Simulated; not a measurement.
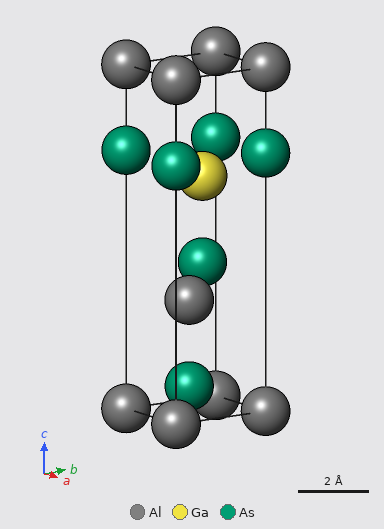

Drawn in the spheres-only manner and seen slightly off an axis. The lines enclose the simulation cell; boundary atoms appear with their images.

The program read this input:
```yaml
crystal:
  lattice:
    - [4.053951882, -2.89e-08, 0.0]
    - [-2.026975916, 3.51082533, 0.0]
    - [0.0, 0.0, 9.9348302]
  atoms:
    - { symbol: Al, position: [0.0, 0.0, 0.000361] }
    - { symbol: Al, position: [0.6666666667, 0.3333333333, 0.333387] }
    - { symbol: Ga, position: [0.3333333333, 0.6666666667, 0.666249] }
    - { symbol: As, position: [0.0, 0.0, 0.75082] }
    - { symbol: As, position: [0.3333333333, 0.6666666667, 0.415824] }
    - { symbol: As, position: [0.6666666667, 0.3333333333, 0.083359] }
basis:
  ecutwfc: 420
kpoints:
  mp_grid: { grid: [12, 12, 4] }
  band_path:
    path:
      - [[0.0, 0.0, 0.0], [0.5, 0.0, 0.0], [0.33333333, 0.33333333, 0.0], [0.0, 0.0, 0.0], [0.0, 0.0, 0.5], [0.5, 0.0, 0.5], [0.33333333, 0.33333333, 0.5], [0.0, 0.0, 0.5]]
      - [[0.5, 0.0, 0.5], [0.5, 0.0, 0.0]]
      - [[0.33333333, 0.33333333, 0.5], [0.33333333, 0.33333333, 0.0]]
    npoints: 14
hamiltonian:
  xc: pbe
scf:
  occupations: { method: gaussian, width: 0.02 }
  n_extra_bands: 15
output:
  forces: true
  stress: true
  eigenvalues: true
  populations: true
  dos: { projected: true, de: 0.02, nscf_kmesh: { grid: [18, 18, 6] } }
  bader: true
  write_density: true
  write_potential: true
  elf: true
  volumetric_format: npy
```
Run as:
```sh
dft run input.yaml --threads 4 --pin off --max-ram 8192MiB --backend cpu --events-out ev --progress --plain --runs-dir out
```

Method: DFT PBE, scalar-relativistic, plane waves, PAW; a cutoff energy of 420 eV, a 12×12×4 grid in reciprocal space, Gaussian smearing of 0.02 eV, no spin polarisation.

**Predict the Bader charges.**

Al +1.94 e; Ga +0.68 e; As -1.94 to -1.00 e.

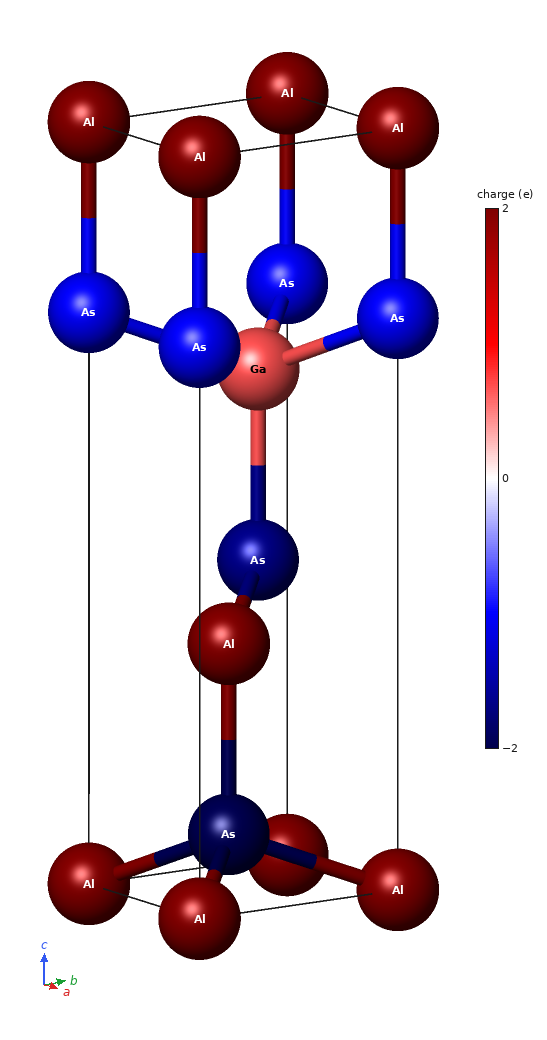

The atoms coloured by those charges.

Provenance: a structure type filled with these elements by a generator (whether the compound takes this form wasn't checked). Earlier steps of the study may have refined or changed the cell and positions. It went into a calculation with the program.

Time and hardware: the PBE single point behind this (6 atoms in its input) needed 44 s of wall time on 4 threads of Intel Xeon Platinum 8488C (Sapphire Rapids), with a peak memory of 1.1 GiB. The host was shared, and the program was a development build.
